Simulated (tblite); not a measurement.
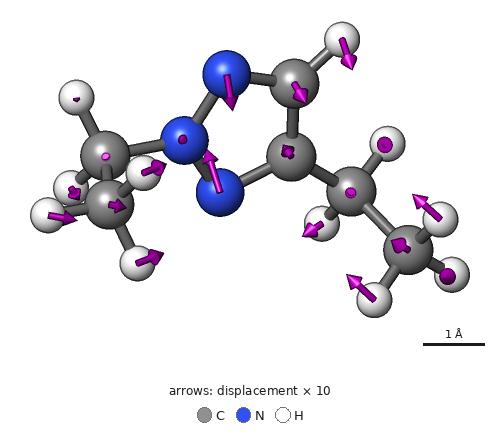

This is a relaxation of C$_{6}$H$_{11}$N$_{3}$. The starting structure is drawn; purple arrows show the displacements, 10 times their true length. The two geometries are superimposed by the best rigid fit.

A ball-and-stick model, seen at a tilt.

Method: GFN2-xTB geometry optimisation, gas phase (tblite). 

What happened in the run?

Answer. The energy falls by 4.50 kcal/mol in 34 geometry steps. The largest move after the best rigid fit is that of an N atom, 0.079 Å. Largest moves by element: N 0.079 Å, H 0.071 Å, C 0.050 Å. Some distances before and after: N–N 1.358 → 1.311 Å, C–C 1.470 → 1.487 Å, C–C 1.419 → 1.402 Å, C–N 1.344 → 1.330 Å. Bond angles that change, for instance: C–N–N 101.7° → 104.6°, N–N–N 117.3° → 114.9°. The run took 0.22 s on 1 thread of Arm Neoverse V2 (shared host).
